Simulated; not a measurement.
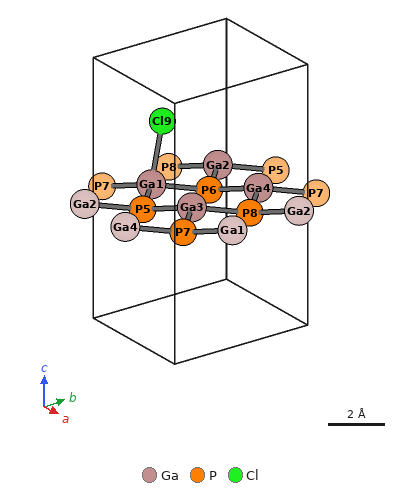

**Figure 1.** The input geometry (ball-and-stick view of the cell of the calculation, with the vacuum cut short, seen slightly off an axis; neighbours outside the cell are drawn fainter; atoms are numbered from 1 in the order of the input). An atom can appear more than once, as a periodic image.

**Geometry relaxation of Ga4P4Cl (part 1 of 2)**

Ga4P4Cl (slab, 9 atoms in the cell), computed with DFT PBE+D3(BJ), scalar-relativistic, plane waves, PAW, PAW set soft_1, spin-polarised.

The input holds or restrains some coordinates. Forces given for the steps count only the free coordinates. Figures and captions count atoms from 1; the log counts them from 0 in places.

The program's output
```
Engine: dft, aarch64-unknown-linux-gnu
Pseudopotentials: kind: paw
Pseudopotential: Ga, paw, valence charge 13, recommended cutoff 420 eV (normal), [file]
Pseudopotential: P, paw, valence charge 5, recommended cutoff 420 eV (normal), [file]
Pseudopotential: Cl, paw, valence charge 7, recommended cutoff 420 eV (normal), [file]
Functional definition: PBE
  parameter kappa = 0.804
  parameter beta = 0.06672455060314922
  exchange = pbe_x(kappa = kappa, mu = beta*pi^2/3)
  correlation = pbe_c(beta = beta)
Crystal: 9 atoms, lattice volume = 829.534 Å³
Basis set: ecut = 420 eV, 16223 PW (Γ), exchange–correlation on 108×108×216 points (8 copies of the dense FFT grid, shifted against one another)
Bands: 49, of which v1, the nominal top of the filled ones, is band 40 counted from 1 (39 counted from 0)
Symmetry: 1 space group operations
k-points: 20 of 36 (time reversal used)
Non-local potential: Ga, projectors of the file, l = 0: 2, l = 1: 2, l = 2: 3, l = 3: 1
Non-local potential: P, projectors of the file, l = 0: 2, l = 1: 2, l = 2: 1
Non-local potential: Cl, projectors of the file, l = 0: 2, l = 1: 2, l = 2: 1
PAW form: soft (Blöchl's): semilocal exchange-correlation on the pseudo side does not see the compensation charge
PAW one-centre angular grid: Ga, 590 points (default); XC on 64 Gauss nodes
PAW one-centre angular grid: P, 110 points (default); XC on 64 Gauss nodes
PAW one-centre angular grid: Cl, 110 points (default); XC on 64 Gauss nodes
Initial density: superposition of atomic densities (neutral atoms: chi_scale 0, normalization atom)
Starting moments: Σ|m| = 1 μB on 1 of 9 sites
Initial wavefunctions: pseudopotential atomic-orbital guess
Functional: x = pbe(κ = 0.804, μ = 0.2195149727645171), c = pbe(β = 0.06672455060314922)
SCF iter   1: F=—  HF=-19237.309312 eV  |F-HF|=—  |Δ(HF+E_count)|=         —  Δρ=1.33e-2 (↑1.16e-2 ↓1.33e-2)  dr2=6.14e0  dr2_m=2.07e-1  M=0.638 μB ∫|m|=0.686 μB  β_m=0.30  ethr=3.10e-3  p=0.000 e·Å  D=7.64e-7 V/Å  ΔV_dip=-0.00 eV  dr2_dipole=9.90e-5  V_vac-E_F(+/−)=6.94/6.94 eV  ⟨swp⟩=12.9  Hψ=11055  notcnv=0
efield: sawtooth ramp at fractional position 0.8137 (placed from the atoms, in the widest stretch of the axis that holds none; the zero of the levels goes with the place), width 0.0400; the density the first Hamiltonian is built on has a dipole p = 0.000 e·Å; the dipole correction subtracts the counter field D = 7.64e-7 V/Å, which shifts the + side's vacuum level by -0.00 eV against the − side's; the planar-averaged density in the ramp window peaks in size at 4.0e-6 e/Å³
preconditioner: auto → LDOS  [metal: Δε(μ)=0.010 eV  Ē_g=12.815 eV  σ=0.050 eV  W_gap=0.11  n_scr=92 (ndim 8)  ℏωp=11.5 eV  f_vac=0.662  D(μ)=9.36/eV (n_scr^D=36)]
spin=Collinear: LDOS preconditioning applied to the charge; magnetization (m = ρ↑ − ρ↓) channel mixes plain (no charge-response kernel on spin).
SCF iter   2: F=—  HF=-19236.375677 eV  |F-HF|=—  |Δ(HF+E_count)|=   9.34e-1  Δρ=9.06e-3 (↑7.93e-3 ↓9.06e-3)  dr2=2.60e0  dr2_m=1.16e-1  M=0.822 μB ∫|m|=0.858 μB  β_m=0.30  ethr=3.10e-3  p=0.009 e·Å  D=2.04e-3 V/Å  ΔV_dip=-0.03 eV  dr2_dipole=3.59e-3  V_vac-E_F(+/−)=6.61/6.64 eV  ⟨swp⟩=3.3  Hψ=3133  notcnv=0  defer=108  κ⁻¹=1.0e0(r=1)
SCF iter   3: F=—  HF=-19235.837407 eV  |F-HF|=—  |Δ(HF+E_count)|=   5.38e-1  Δρ=4.21e-3 (↑3.57e-3 ↓4.21e-3)  dr2=3.62e-1  dr2_m=6.07e-2  M=0.901 μB ∫|m|=0.938 μB  β_m=0.30  ethr=3.10e-3  p=0.003 e·Å  D=6.51e-4 V/Å  ΔV_dip=-0.01 eV  dr2_dipole=1.82e-2  V_vac-E_F(+/−)=6.08/6.09 eV  ⟨swp⟩=3.0  Hψ=2935  notcnv=0  defer=108  κ⁻¹=1.2e-2(r=2)
SCF iter   4: F=—  HF=-19235.855575 eV  |F-HF|=—  |Δ(HF+E_count)|=   1.82e-2  Δρ=2.74e-3 (↑2.20e-3 ↓2.74e-3)  dr2=1.17e-1  dr2_m=3.24e-2  M=0.955 μB ∫|m|=0.998 μB  β_m=0.30  ethr=4.58e-4  p=-0.046 e·Å  D=-1.00e-2 V/Å  ΔV_dip=0.16 eV  dr2_dipole=1.05e-2  V_vac-E_F(+/−)=5.95/5.79 eV  ⟨swp⟩=3.1  Hψ=3553  notcnv=0  defer=108  κ⁻¹=1.5e-3(r=3)
SCF iter   5: F=—  HF=-19235.868090 eV  |F-HF|=—  |Δ(HF+E_count)|=   1.25e-2  Δρ=1.94e-3 (↑1.30e-3 ↓1.94e-3)  dr2=2.87e-2  dr2_m=1.65e-2  M=0.981 μB ∫|m|=1.033 μB  β_m=0.30  ethr=1.48e-4  p=-0.109 e·Å  D=-2.39e-2 V/Å  ΔV_dip=0.38 eV  dr2_dipole=1.18e-3  V_vac-E_F(+/−)=5.98/5.60 eV  ⟨swp⟩=3.1  Hψ=2753  notcnv=0  defer=108  κ⁻¹=4.7e-4(r=4)
SCF iter   6: F=—  HF=-19235.876468 eV  |F-HF|=—  |Δ(HF+E_count)|=   8.38e-3  Δρ=1.34e-3 (↑9.13e-4 ↓1.34e-3)  dr2=8.55e-3  dr2_m=9.10e-3  M=0.992 μB ∫|m|=1.055 μB  β_m=0.30  ethr=3.63e-5  p=-0.124 e·Å  D=-2.70e-2 V/Å  ΔV_dip=0.43 eV  dr2_dipole=4.89e-4  V_vac-E_F(+/−)=5.99/5.56 eV  ⟨swp⟩=2.9  Hψ=3735  notcnv=0  defer=108  κ⁻¹=2.4e-4(r=5)
SCF iter   7: F=—  HF=-19235.881164 eV  |F-HF|=—  |Δ(HF+E_count)|=   4.70e-3  Δρ=9.48e-4 (↑7.14e-4 ↓9.48e-4)  dr2=1.70e-3  dr2_m=5.05e-3  M=0.997 μB ∫|m|=1.070 μB  β_m=0.30  ethr=1.08e-5  p=-0.138 e·Å  D=-3.01e-2 V/Å  ΔV_dip=0.48 eV  dr2_dipole=2.05e-5  V_vac-E_F(+/−)=6.03/5.55 eV  ⟨swp⟩=2.9  Hψ=3807  notcnv=0  defer=108  κ⁻¹=6.3e-5(r=6)
SCF iter   8: F=—  HF=-19235.885216 eV  |F-HF|=—  |Δ(HF+E_count)|=   4.05e-3  Δρ=6.69e-4 (↑5.94e-4 ↓6.69e-4)  dr2=5.66e-4  dr2_m=2.98e-3  M=0.999 μB ∫|m|=1.080 μB  β_m=0.30  ethr=2.15e-6  p=-0.138 e·Å  D=-3.02e-2 V/Å  ΔV_dip=0.48 eV  dr2_dipole=1.49e-5  V_vac-E_F(+/−)=6.04/5.56 eV  ⟨swp⟩=2.0  Hψ=2628  notcnv=0  defer=108  κ⁻¹=9.0e-6(r=7)
SCF iter   9: F=—  HF=-19235.887398 eV  |F-HF|=—  |Δ(HF+E_count)|=   2.18e-3  Δρ=5.05e-4 (↑4.66e-4 ↓5.05e-4)  dr2=2.30e-4  dr2_m=1.77e-3  M=1.000 μB ∫|m|=1.088 μB  β_m=1.20  ethr=7.17e-7  p=-0.140 e·Å  D=-3.06e-2 V/Å  ΔV_dip=0.49 eV  dr2_dipole=1.40e-6  V_vac-E_F(+/−)=6.05/5.56 eV  ⟨swp⟩=2.0  Hψ=2619  notcnv=0  defer=108
Mixer restart at iter 9: flushing history
spin-set hold released at iteration 9 (site moments contracting): the magnetisation degrees of freedom join the quasi-Newton model from the next iteration; the mixer history was flushed
SCF iter  10: F=—  HF=-19235.891164 eV  |F-HF|=—  |Δ(HF+E_count)|=   3.77e-3  Δρ=2.00e-4 (↑6.25e-5 ↓2.00e-4)  dr2=1.35e-3  dr2_m=7.40e-5  M=1.000 μB ∫|m|=1.113 μB  β_m=0.33  ethr=2.92e-7  p=-0.140 e·Å  D=-3.06e-2 V/Å  ΔV_dip=0.49 eV  dr2_dipole=1.30e-5  V_vac-E_F(+/−)=6.02/5.54 eV  ⟨swp⟩=3.1  Hψ=4231  notcnv=0  defer=108
density mixer auto → msr1: a metal under ldos (density of states about μ 0.50 of a free-electron gas's, 92 screened modes)
SCF iter  11: F=—  HF=-19235.890993 eV  |F-HF|=—  |Δ(HF+E_count)|=   1.71e-4  Δρ=1.53e-4 (↑5.76e-5 ↓1.53e-4)  dr2=5.65e-4  dr2_m=5.72e-5  M=1.000 μB ∫|m|=1.113 μB  β_m=0.66  ethr=2.92e-7  p=-0.141 e·Å  D=-3.08e-2 V/Å  ΔV_dip=0.49 eV  dr2_dipole=5.88e-6  V_vac-E_F(+/−)=6.03/5.54 eV  ⟨swp⟩=2.0  Hψ=2321  notcnv=0  defer=108
SCF iter  12: F=—  HF=-19235.890990 eV  |F-HF|=—  |Δ(HF+E_count)|=   2.74e-6  Δρ=2.01e-5 (↑1.74e-5 ↓2.01e-5)  dr2=2.70e-5  dr2_m=8.78e-7  M=1.000 μB ∫|m|=1.119 μB  β_m=0.65  ethr=2.92e-7  p=-0.142 e·Å  D=-3.10e-2 V/Å  ΔV_dip=0.49 eV  dr2_dipole=8.68e-7  V_vac-E_F(+/−)=6.03/5.54 eV  ⟨swp⟩=2.4  Hψ=2604  notcnv=0  defer=108
SCF iter  13: F=—  HF=-19235.890989 eV  |F-HF|=—  |Δ(HF+E_count)|=   8.87e-7  Δρ=1.03e-5 (↑7.69e-6 ↓1.03e-5)  dr2=2.87e-6  dr2_m=3.96e-7  M=1.000 μB ∫|m|=1.119 μB  β_m=0.64  ethr=1.98e-8  p=-0.143 e·Å  D=-3.11e-2 V/Å  ΔV_dip=0.49 eV  dr2_dipole=5.91e-8  V_vac-E_F(+/−)=6.03/5.54 eV  ⟨swp⟩=17.8  Hψ=10493  notcnv=0
SCF iter  14: F=—  HF=-19235.890990 eV  |F-HF|=—  |Δ(HF+E_count)|=   9.44e-7  Δρ=6.30e-6 (↑3.41e-6 ↓6.30e-6)  dr2=7.48e-7  dr2_m=1.41e-7  M=1.000 μB ∫|m|=1.120 μB  β_m=0.69  ethr=3.63e-9  p=-0.143 e·Å  D=-3.11e-2 V/Å  ΔV_dip=0.49 eV  dr2_dipole=4.87e-9  V_vac-E_F(+/−)=6.03/5.54 eV  ⟨swp⟩=6.7  Hψ=7201  notcnv=0
SCF iter  15: F=-19235.890990 eV  HF=-19235.890990 eV  |F-HF|=7.66e-8  |Δ(HF+E_count)|=   3.37e-7  Δρ=2.60e-6 (↑1.43e-6 ↓2.60e-6)  dr2=1.55e-7  dr2_m=2.02e-8  M=1.000 μB ∫|m|=1.120 μB  ethr=9.47e-10  p=-0.143 e·Å  D=-3.11e-2 V/Å  ΔV_dip=0.49 eV  dr2_dipole=3.35e-9  V_vac-E_F(+/−)=6.03/5.54 eV  ⟨swp⟩=5.1  Hψ=5601  notcnv=0
SCF 1 converged in 15 iterations: F = -19235.890990 eV  dr2 = 1.55e-7
  greatest PAW one-centre occupation: 0.995 electrons in one spin orbital (limit 2), on the Ga atom at site 0 (counted from 0), in its partial waves of l = 2
relax step   1: F+E_penalty+E_count = -19235.89099026 eV  Δ(F+E_penalty+E_count) = +0.000e0 eV  max|allowed force component| = 1.565e-1 eV/Å  Δτ_max = 0.0000 Å  (15 SCF iters, dr2 threshold 1.56e-5 eV, accepted)
Initial density: handed on by an earlier stage of this run
Starting moments: Σ|m| = 1 μB on 1 of 9 sites; this step starts from the density that it was given
Initial wavefunctions: those handed on with the density
iter 1 solved again at ethr=7.85e-7 eV; its pass at ethr=3.10e-3 eV (dr2=6.20e-4 eV) is discarded
SCF iter   1: F=—  HF=-19235.892448 eV  |F-HF|=—  |Δ(HF+E_count)|=         —  Δρ=1.47e-4 (↑9.21e-5 ↓1.47e-4)  dr2=6.80e-4  dr2_m=5.27e-5  M=1.000 μB ∫|m|=1.121 μB  β_m=1.20  ethr=7.85e-7  p=-0.143 e·Å  D=-3.11e-2 V/Å  ΔV_dip=0.49 eV  dr2_dipole=9.15e-5  V_vac-E_F(+/−)=6.04/5.54 eV  ⟨swp⟩=2.0  Hψ=5343  notcnv=0  defer=90
efield: sawtooth ramp at fractional position 0.8137 (handed on by an earlier solve), width 0.0400; the density the first Hamiltonian is built on has a dipole p = -0.143 e·Å; the dipole correction subtracts the counter field D = -3.11e-2 V/Å, which shifts the + side's vacuum level by +0.49 eV against the − side's; the planar-averaged density in the ramp window peaks in size at 4.3e-6 e/Å³
preconditioner: auto → Resta (q_TF=auto, 1.844 Å⁻¹)  ε∞=1.8  [insulator: Δε(μ)=0.176 eV  Ē_g=13.154 eV  σ=0.050 eV  W_gap=0.98  n_scr=92 (ndim 8)  ℏωp=11.5 eV  f_vac=0.684  D(μ)=0.12/eV (n_scr^D=0)  ε∞_Penn≈1.8  vacuum switching on, ρ_ref=1.3e-2 e/Å³]
spin=Collinear: Resta preconditioning applied to the charge; magnetization (m = ρ↑ − ρ↓) channel mixes plain (no charge-response kernel on spin).
SCF iter   2: F=—  HF=-19235.892366 eV  |F-HF|=—  |Δ(HF+E_count)|=   8.23e-5  Δρ=5.85e-5 (↑4.18e-5 ↓5.85e-5)  dr2=7.58e-5  dr2_m=4.03e-6  M=1.000 μB ∫|m|=1.121 μB  β_m=1.20  ethr=7.85e-7  p=-0.149 e·Å  D=-3.24e-2 V/Å  ΔV_dip=0.52 eV  dr2_dipole=2.95e-8  V_vac-E_F(+/−)=6.05/5.54 eV  ⟨swp⟩=2.0  Hψ=2446  notcnv=0  defer=90  κ⁻¹=1.0e0(r=1)
density mixer auto → broyden: gapped, with many states about μ (density of states about μ 0.50 of a free-electron gas's, 92 screened modes)
SCF iter   3: F=—  HF=-19235.892357 eV  |F-HF|=—  |Δ(HF+E_count)|=   8.33e-6  Δρ=3.13e-5 (↑2.89e-5 ↓3.13e-5)  dr2=2.28e-5  dr2_m=1.44e-7  M=1.000 μB ∫|m|=1.121 μB  β_m=1.20  ethr=9.60e-8  p=-0.149 e·Å  D=-3.25e-2 V/Å  ΔV_dip=0.52 eV  dr2_dipole=1.93e-8  V_vac-E_F(+/−)=6.05/5.54 eV  ⟨swp⟩=2.0  Hψ=2445  notcnv=0  defer=90  κ⁻¹=3.3e-2(r=2)
SCF iter   4: F=—  HF=-19235.892354 eV  |F-HF|=—  |Δ(HF+E_count)|=   3.48e-6  Δρ=1.46e-5 (↑1.46e-5 ↓1.46e-5)  dr2=3.95e-6  dr2_m=8.35e-8  M=1.000 μB ∫|m|=1.120 μB  β_m=1.20  ethr=2.89e-8  p=-0.149 e·Å  D=-3.25e-2 V/Å  ΔV_dip=0.52 eV  dr2_dipole=1.75e-7  V_vac-E_F(+/−)=6.06/5.54 eV  ⟨swp⟩=2.0  Hψ=2941  notcnv=0  defer=90  κ⁻¹=5.6e-3(r=3)
iter 5 did not close the SCF: its close was put off for a magnetic moment that had not settled (scf_convergence_deferred on its scf_iter line)
SCF iter   5: F=-19235.892354 eV  HF=-19235.892354 eV  |F-HF|=1.05e-7  |Δ(HF+E_count)|=   1.22e-7  Δρ=8.07e-6 (↑8.07e-6 ↓7.93e-6)  dr2=1.12e-6  dr2_m=6.03e-9  M=1.000 μB ∫|m|=1.120 μB  β_m=1.20  ethr=1.94e-9  p=-0.149 e·Å  D=-3.26e-2 V/Å  ΔV_dip=0.52 eV  dr2_dipole=1.89e-9  V_vac-E_F(+/−)=6.06/5.54 eV  ⟨swp⟩=12.7  Hψ=8482  notcnv=0  κ⁻¹=7.6e-4(r=4)
iter 6 did not close the SCF: its close was put off for a magnetic moment that had not settled (scf_convergence_deferred on its scf_iter line)
SCF iter   6: F=-19235.892354 eV  HF=-19235.892354 eV  |F-HF|=5.40e-9  |Δ(HF+E_count)|=   1.78e-7  Δρ=2.58e-6 (↑2.22e-6 ↓2.58e-6)  dr2=1.25e-7  dr2_m=8.71e-9  M=1.000 μB ∫|m|=1.120 μB  β_m=1.20  ethr=1.41e-9  p=-0.150 e·Å  D=-3.26e-2 V/Å  ΔV_dip=0.52 eV  dr2_dipole=1.51e-9  V_vac-E_F(+/−)=6.06/5.54 eV  ⟨swp⟩=3.2  Hψ=6709  notcnv=0  κ⁻¹=1.6e-4(r=5)
SCF iter   7: F=-19235.892354 eV  HF=-19235.892354 eV  |F-HF|=4.19e-9  |Δ(HF+E_count)|=   3.30e-8  Δρ=1.21e-6 (↑1.16e-6 ↓1.21e-6)  dr2=3.55e-8  dr2_m=9.94e-10  M=1.000 μB ∫|m|=1.120 μB  ethr=1.58e-10  p=-0.150 e·Å  D=-3.26e-2 V/Å  ΔV_dip=0.52 eV  dr2_dipole=1.61e-9  V_vac-E_F(+/−)=6.06/5.54 eV  ⟨swp⟩=2.2  Hψ=4772  notcnv=0
SCF 2 converged in 7 iterations: F = -19235.892354 eV  dr2 = 3.55e-8
relax step   2: F+E_penalty+E_count = -19235.89235425 eV  Δ(F+E_penalty+E_count) = -1.364e-3 eV  max|allowed force component| = 5.802e-2 eV/Å  Δτ_max = 0.0128 Å  (7 SCF iters, dr2 threshold 1.53e-6 eV, accepted)
SCF iter   1: F=—  HF=-19235.892594 eV  |F-HF|=—  |Δ(HF+E_count)|=         —  Δρ=8.77e-5 (↑5.59e-5 ↓8.77e-5)  dr2=2.38e-4  dr2_m=1.90e-5  M=1.000 μB ∫|m|=1.121 μB  β_m=1.20  ethr=3.12e-6  p=-0.150 e·Å  D=-3.26e-2 V/Å  ΔV_dip=0.52 eV  dr2_dipole=3.22e-5  V_vac-E_F(+/−)=6.06/5.54 eV  ⟨swp⟩=2.1  Hψ=4154  notcnv=0  defer=52
efield: sawtooth ramp at fractional position 0.8137 (handed on by an earlier solve), width 0.0400; the density the first Hamiltonian is built on has a dipole p = -0.150 e·Å; the dipole correction subtracts the counter field D = -3.26e-2 V/Å, which shifts the + side's vacuum level by +0.52 eV against the − side's; the planar-averaged density in the ramp window peaks in size at 4.3e-6 e/Å³
preconditioner: auto → Resta (q_TF=auto, 1.844 Å⁻¹)  ε∞=1.8  [insulator: Δε(μ)=0.176 eV  Ē_g=13.151 eV  σ=0.050 eV  W_gap=0.98  n_scr=92 (ndim 8)  ℏωp=11.5 eV  f_vac=0.684  D(μ)=0.13/eV (n_scr^D=0)  ε∞_Penn≈1.8  vacuum switching on, ρ_ref=1.3e-2 e/Å³]
spin=Collinear: Resta preconditioning applied to the charge; magnetization (m = ρ↑ − ρ↓) channel mixes plain (no charge-response kernel on spin).
SCF iter   2: F=—  HF=-19235.892563 eV  |F-HF|=—  |Δ(HF+E_count)|=   3.03e-5  Δρ=3.56e-5 (↑2.53e-5 ↓3.56e-5)  dr2=2.76e-5  dr2_m=1.48e-6  M=1.000 μB ∫|m|=1.121 μB  β_m=1.20  ethr=3.02e-7  p=-0.153 e·Å  D=-3.34e-2 V/Å  ΔV_dip=0.53 eV  dr2_dipole=1.58e-8  V_vac-E_F(+/−)=6.07/5.54 eV  ⟨swp⟩=2.0  Hψ=2877  notcnv=0  defer=52  κ⁻¹=1.0e0(r=1)
density mixer auto → broyden: gapped, with many states about μ (density of states about μ 0.50 of a free-electron gas's, 92 screened modes)
SCF iter   3: F=—  HF=-19235.892583 eV  |F-HF|=—  |Δ(HF+E_count)|=   1.97e-5  Δρ=1.90e-5 (↑1.77e-5 ↓1.90e-5)  dr2=8.23e-6  dr2_m=4.95e-8  M=1.000 μB ∫|m|=1.121 μB  β_m=1.20  ethr=3.49e-8  p=-0.153 e·Å  D=-3.34e-2 V/Å  ΔV_dip=0.53 eV  dr2_dipole=1.12e-8  V_vac-E_F(+/−)=6.07/5.54 eV  ⟨swp⟩=2.0  Hψ=2627  notcnv=0  defer=52  κ⁻¹=3.4e-2(r=2)
SCF iter   4: F=—  HF=-19235.892582 eV  |F-HF|=—  |Δ(HF+E_count)|=   1.16e-6  Δρ=8.99e-6 (↑8.99e-6 ↓8.63e-6)  dr2=1.34e-6  dr2_m=2.79e-8  M=1.000 μB ∫|m|=1.120 μB  β_m=1.20  ethr=1.04e-8  p=-0.153 e·Å  D=-3.35e-2 V/Å  ΔV_dip=0.53 eV  dr2_dipole=4.17e-8  V_vac-E_F(+/−)=6.07/5.54 eV  ⟨swp⟩=2.0  Hψ=2986  notcnv=0  defer=52  κ⁻¹=4.9e-3(r=3)
SCF iter   5: F=—  HF=-19235.892582 eV  |F-HF|=—  |Δ(HF+E_count)|=   9.64e-8  Δρ=4.75e-6 (↑4.75e-6 ↓4.71e-6)  dr2=3.84e-7  dr2_m=2.24e-9  M=1.000 μB ∫|m|=1.121 μB  β_m=1.20  ethr=1.70e-9  p=-0.154 e·Å  D=-3.35e-2 V/Å  ΔV_dip=0.53 eV  dr2_dipole=5.98e-10  V_vac-E_F(+/−)=6.07/5.54 eV  ⟨swp⟩=2.0  Hψ=2428  notcnv=0  defer=52  κ⁻¹=7.5e-4(r=4)
iter 6 did not close the SCF: its close was put off for a magnetic moment that had not settled (scf_convergence_deferred on its scf_iter line)
SCF iter   6: F=-19235.892582 eV  HF=-19235.892582 eV  |F-HF|=5.93e-9  |Δ(HF+E_count)|=   8.50e-8  Δρ=1.39e-6 (↑1.28e-6 ↓1.39e-6)  dr2=3.83e-8  dr2_m=2.90e-9  M=1.000 μB ∫|m|=1.121 μB  β_m=1.20  ethr=1.27e-10  p=-0.154 e·Å  D=-3.35e-2 V/Å  ΔV_dip=0.53 eV  dr2_dipole=2.73e-10  V_vac-E_F(+/−)=6.07/5.54 eV  ⟨swp⟩=10.6  Hψ=9578  notcnv=0  κ⁻¹=1.3e-4(r=5)
iter 7 did not close the SCF: its close was put off for a magnetic moment that had not settled (scf_convergence_deferred on its scf_iter line)
SCF iter   7: F=-19235.892582 eV  HF=-19235.892582 eV  |F-HF|=5.57e-10  |Δ(HF+E_count)|=   1.33e-8  Δρ=7.27e-7 (↑6.31e-7 ↓7.27e-7)  dr2=1.33e-8  dr2_m=5.19e-10  M=1.000 μB ∫|m|=1.121 μB  β_m=1.20  ethr=4.85e-11  p=-0.154 e·Å  D=-3.35e-2 V/Å  ΔV_dip=0.53 eV  dr2_dipole=5.40e-10  V_vac-E_F(+/−)=6.07/5.54 eV  ⟨swp⟩=2.5  Hψ=5746  notcnv=0  κ⁻¹=3.6e-5(r=6)
SCF iter   8: F=-19235.892582 eV  HF=-19235.892582 eV  |F-HF|=8.55e-10  |Δ(HF+E_count)|=   5.84e-9  Δρ=3.67e-7 (↑2.46e-7 ↓3.67e-7)  dr2=3.03e-9  dr2_m=1.88e-10  M=1.000 μB ∫|m|=1.121 μB  ethr=1.68e-11  p=-0.154 e·Å  D=-3.35e-2 V/Å  ΔV_dip=0.53 eV  dr2_dipole=4.20e-14  V_vac-E_F(+/−)=6.07/5.54 eV  ⟨swp⟩=2.9  Hψ=6390  notcnv=0
SCF 3 converged in 8 iterations: F = -19235.892582 eV  dr2 = 3.03e-9
relax step   3: F+E_penalty+E_count = -19235.89258208 eV  Δ(F+E_penalty+E_count) = -2.278e-4 eV  max|allowed force component| = 1.418e-3 eV/Å  Δτ_max = 0.0077 Å  (8 SCF iters, accepted)
```

The PBE+D3(BJ) relaxation behind this (9 atoms in its input) took 5.3 min of wall time on 2 threads of Arm Neoverse V1, with a peak memory of 1.7 GiB. The command was `dft run input.yaml --threads 2 --pin off --max-ram 6144MiB --backend cpu --events-out ev --progress --plain --runs-dir out`. The host was shared with other jobs. The program was a development build.
